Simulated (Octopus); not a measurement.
# HF (hydrogen fluoride) at PBE (scalar, in the pseudopotentials, sg15 potentials, pseudopotentials sg15, grid spacing 0.15 angstrom)

Aim: energy and forces of HF (hydrogen fluoride). 

Program for the calculation: Octopus 16.4.

15 further runs of the same task are left out: 12 that didn't finish, 3 set aside as unsound or not needed.

## 1. The molecule

HF: 2 atoms, total charge 0, spin state singlet. As SMILES, `F`. The shape is that of a PBE0-D4/def2-TZVP optimisation.

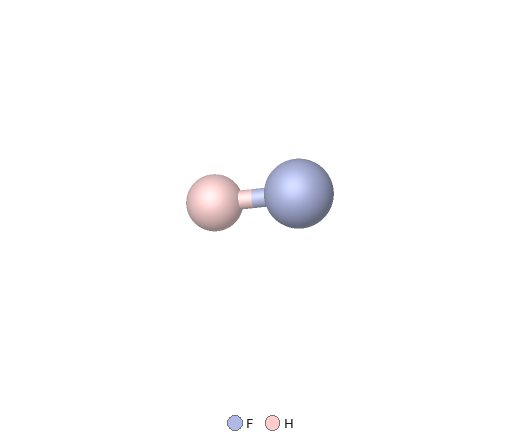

The structure, seen from a chosen angle (fluorine light blue, hydrogen pink).

## 2. Energy and gradient at PBE (scalar, in the pseudopotentials, sg15 potentials, pseudopotentials sg15, grid spacing 0.15 angstrom)

File geometry.xyz:

```xyz
2

F     -0.390000     0.144600    -0.196400
H      0.390000    -0.144600     0.196400
```

Launch:

```console
OMP_NUM_THREADS=1 octopus > gs.log
```

The program printed:

```text
Version                : 16.4
[... 102 lines left out ...]
** Warning:
[... 25 lines left out ...]
Converged eigenvectors: 0
#  State  Eigenvalue [eV]  Occupation    Error
[... 8 lines left out ...]
Converged eigenvectors: 0
#  State  Eigenvalue [eV]  Occupation    Error
[... 75 lines left out ...]
Converged eigenvectors: 0
#  State  Eigenvalue [eV]  Occupation    Error
[... 8 lines left out ...]
Converged eigenvectors: 0
#  State  Eigenvalue [eV]  Occupation    Error
[... 5 lines left out ...]
Info: SCF converged in   26 iterations
[... 1 line left out ...]
**   Some of the states are not fully converged!
[... 1 line left out ...]
Octopus emitted 3 warnings.
```

Run time: 14 s. Hardware: 1 thread of Arm Neoverse V1, shared host; peak memory 0.14 GiB.

## 3. What came out

At PBE (scalar, in the pseudopotentials, sg15 potentials, pseudopotentials sg15, grid spacing 0.15 angstrom):

| quantity | value |
| --- | --- |
| total energy | -24.49153 Eh |
| dipole moment | 1.77 D |
| HOMO energy | -9.62 eV |
| largest force on an atom | 0.515 eV/Å |

What this shows: The largest force is 0.51 eV/Å: the shape isn't a stationary point for this species at this level.
